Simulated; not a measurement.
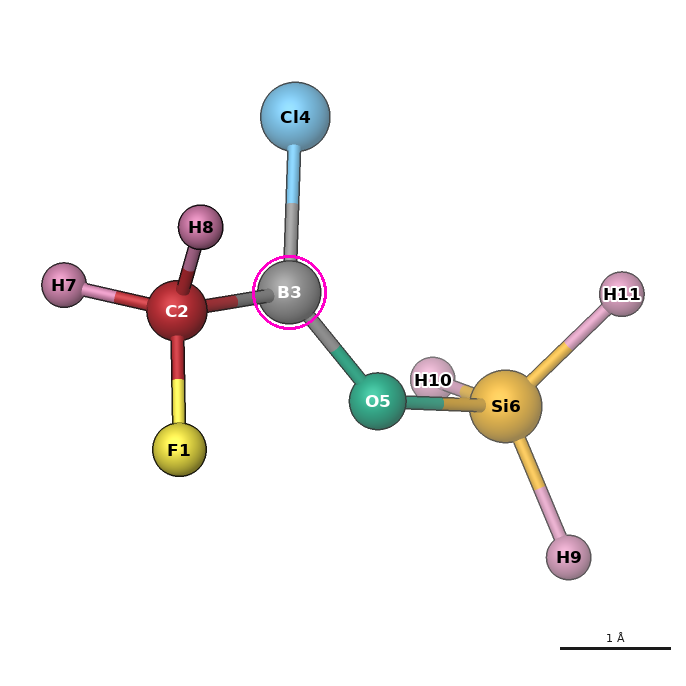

Orthographic view. Depth is shown by fading: the farther an atom, the more it takes the colour of the background. Computed geometry: PBE-D4/def2-SVP optimisation. No frequency run is at hand to confirm it as a minimum.

Which atoms are bonded to the circled atom?

Answer. The circled atom is B3; it is bonded to C2, Cl4, O5.

Of C2 and B3, which is nearer the viewer?

Answer. C2; the bond to B3 points away from the viewer, so it looks shorter than its 1.58 Å.

Which atom is farthest from the viewer?

Answer. H10, 2.7 Å behind the mean position.

What is the shortest path along bonds from the circled atom to H10?

Answer. B3–O5–Si6–H10, 3 bonds; through space the two are 3.35 Å apart.

Timing: a run of the calculation behind this (11 atoms in its input) needed 36 s of wall time on 4 threads of Arm Neoverse V2. The host was shared with other jobs. The program was a development build.
